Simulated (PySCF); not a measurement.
## AlO: EPR calculation

System: AlO, multiplicity 2.
Method: UKS B3LYP, pcH-2 on Al O, non-relativistic, mean-field spin-orbit, GIAO (PySCF 2.14.0).

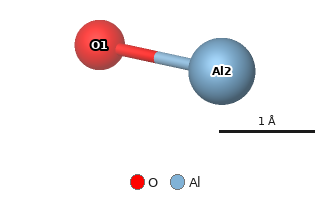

Fig. 1: The input geometry (ball-and-stick view, seen at an oblique angle; atoms are numbered from 1 in the order of the input). Sticks mark near contacts.

### The input
```
{"job": {"kind": "epr", "xc": "B3LYP", "basis": "pcH-2"}, "charge": 0, "multiplicity": 2}
O     -0.000000     0.000000    -0.024830
Al     0.000000    -0.000000     1.595050
```

The first line tells a small driver script what to run in PySCF; the rest is the geometry in Å.

Hardware: 2 threads of Intel Xeon @ 2.50GHz (Skylake/Cascade Lake), 189 GiB of memory available, shared host.

### The program's output
```
UKS, coarse grid
  cycle   1  E = -317.31530698  |g| = 8.83e-01
  cycle   2  E = -310.91027072  |g| = 2.45e+00
  cycle   3  E = -317.59311738  |g| = 3.57e-01
  cycle   4  E = -317.68028390  |g| = 7.12e-02
  cycle   5  E = -317.68183343  |g| = 5.96e-02
  cycle   6  E = -317.68242871  |g| = 5.57e-02
  cycle   7  E = -317.68341440  |g| = 3.55e-02
  cycle   8  E = -317.68403274  |g| = 4.54e-03
  cycle   9  E = -317.68404709  |g| = 1.39e-03
  cycle  10  E = -317.68404789  |g| = 2.15e-04
UKS, final grid
  cycle   1  E = -317.68406636  |g| = 6.44e-04
  cycle   2  E = -317.68406429  |g| = 2.31e-03
  cycle   3  E = -317.68406654  |g| = 3.35e-05
  cycle   4  E = -317.68406654  |g| = 1.06e-05
internal stability: stable
E = -317.68406654 Eh   <S^2> = 0.7579 (exact 0.7500)
g shifts (ppm)      1          2          3
  rmc          -202       -202       -202
  gc              2         57         57
  oz_so           0        260        260
  total        -200        115        115
hyperfine (MHz)  atom isotope    a_iso     a_fc   dipolar eigenvalues
    0   17O       8.51       9.95   -138.73     69.36     69.36
    1  27Al     479.44     481.18    -61.50    -61.50    122.99
```

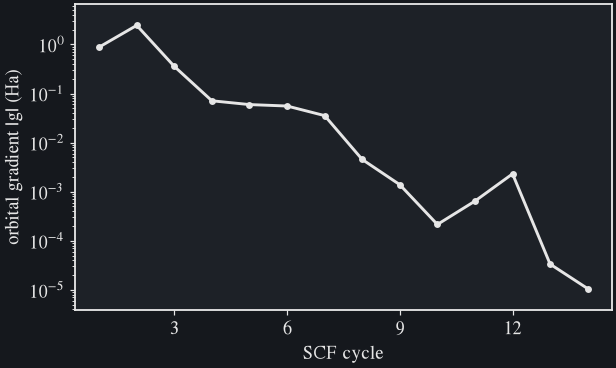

Fig. 2: Convergence of the self-consistent field: orbital gradient |g| against the SCF cycle. All cycles printed in the log are drawn one after another.

### Key numbers

```tsv
quantity	value
outcome	converged
total energy	−317.684067 hartree
⟨S²⟩	0.758
isotropic g	2.0023
wall time	2.2 min (CPU time 27 s; the host was busy)
peak memory	0.34 GiB
```
